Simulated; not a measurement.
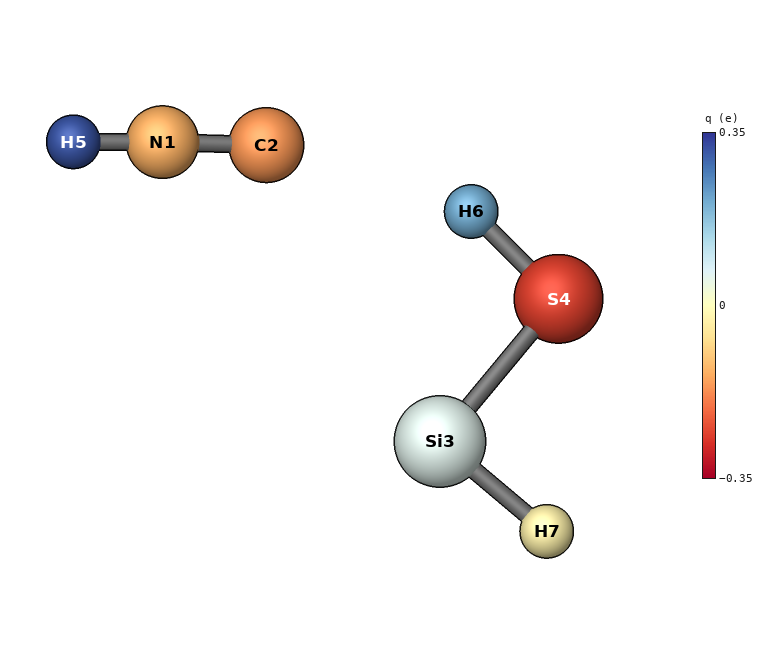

Atoms are coloured by their Mulliken charges. The geometry was computed by an optimisation with PBE0-D4/def2-TZVP. No frequency run is at hand to confirm it as a minimum. Method: RKS PBE0-D4/def2-TZVP.

### Which atom carries the highest charge (most positive or least negative)?

H5 (0.31 e).

### And the lowest?

S4 (−0.26 e).

List the Mulliken charges.

```csv
atom,value (e)
N1,−0.13
C2,−0.16
Si3,0.06
S4,−0.26
H5,0.31
H6,0.21
H7,−0.03
```

Mulliken values depend strongly on the basis set and can even reverse the polarity of a bond.

The PBE0-D4/def2-TZVP run behind this (7 atoms in its input) needed 25 s of wall time on 2 threads of Arm Neoverse V1. The host was shared with other jobs. The program was a development build.
